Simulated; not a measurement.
System: C₂HSeSi (doublet).

Input

```
basis:
  gaussian: {orbitals: def2-TZVPD}
crystal:
  periodic: [false, false, false]
  atoms:
    - symbol: C
      position_ang: [-3.249836, -0.456687, 0.882004]
    - symbol: C
      position_ang: [-2.560183, 0.484559, 1.241948]
    - symbol: Se
      position_ang: [0.299014, 2.362870, 1.386887]
    - symbol: Si
      position_ang: [-1.699106, 1.950892, 1.885253]
    - symbol: H
      position_ang: [-3.840333, -1.294406, 0.552587]
magnetization: {spin_polarized: true, initial_magnetization: 1}
output: {forces: true, orbitals: {seedname: orbitals}}
hamiltonian: {xc: pbe0}
```

Launched as:

```sh
dft run input.yaml --threads 1 --pin off --max-ram 2610MiB --events-out events.jsonl --progress --plain --runs-dir runs
```

Geometry: PBE0-D3(BJ)/def2-SVP.

Theory: isolated molecule in a Gaussian basis; Kohn-Sham density functional theory, functional PBE0.

What will maps of the electron density, electron localisation function and spin density show?

Answer. C–C (1.22 Å): ρ is about 2.8 e/Å³ halfway; the ELF peaks at about 0.85 between the atoms; a multiple bond.
C–Si (1.82 Å): ρ at the midpoint is about 0.98 e/Å³; the ELF peaks at about 0.95 between the atoms (localised, covalent bonding).
Si–Se (2.10 Å): ρ is about 0.87 e/Å³ halfway; the ELF peaks at about 0.80 between the atoms (a covalent bond).
C–H (1.08 Å): ρ is about 2.1 e/Å³ halfway; the ELF climbs to about 1 towards the hydrogen, as it does in any bond to H (an ordinary covalent bond to hydrogen).
The unpaired spin (1 electron) lies mostly on Si4 (about 0.5), Se3 (about 0.3) and C2 (about 0.1), in electrons by Hirshfeld's partition.

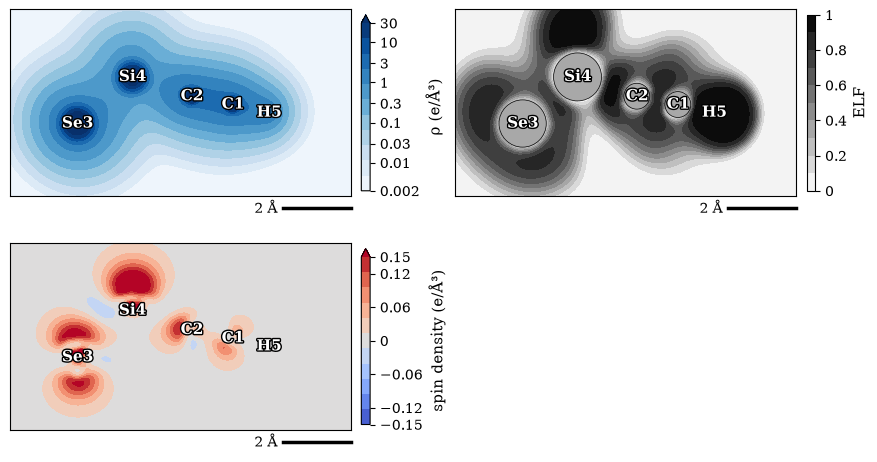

Computed electron density, electron localisation function and spin density on the molecular plane, in this order. Grey discs cover the atomic cores in the ELF map. 

Run time: the run behind this (5 atoms in its input) took 23 s of wall time on one thread of Arm Neoverse V1. The host was shared, so the time is rough. The program was a development build.
